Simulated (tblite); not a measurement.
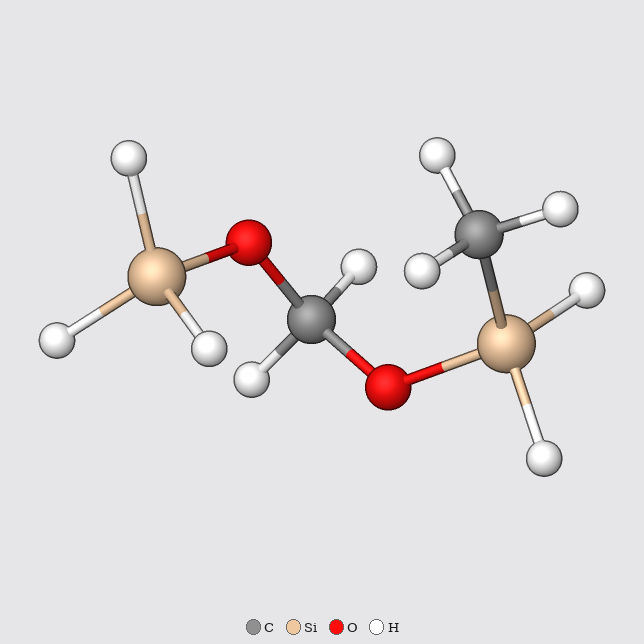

Figure made from data computed with tblite.

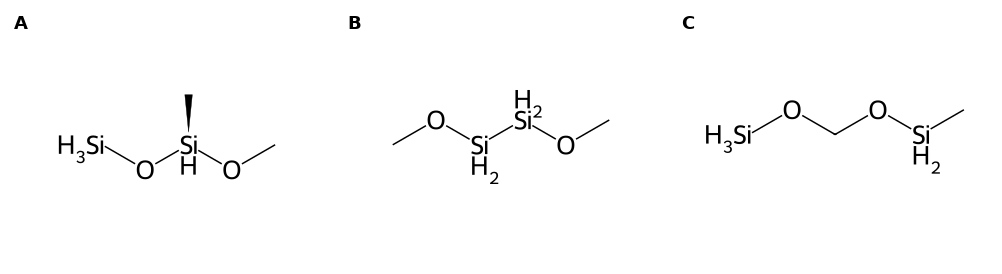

The first picture shows one of the molecules drawn in the second. Which?

Answer. C, `C[SiH2]OCO[SiH3]`.

Run times: 3 timed runs behind this (inputs of 16 atoms) needed 0.53 s of wall time each, on one thread of Arm Neoverse V1. The hosts were shared, so the times are rough.
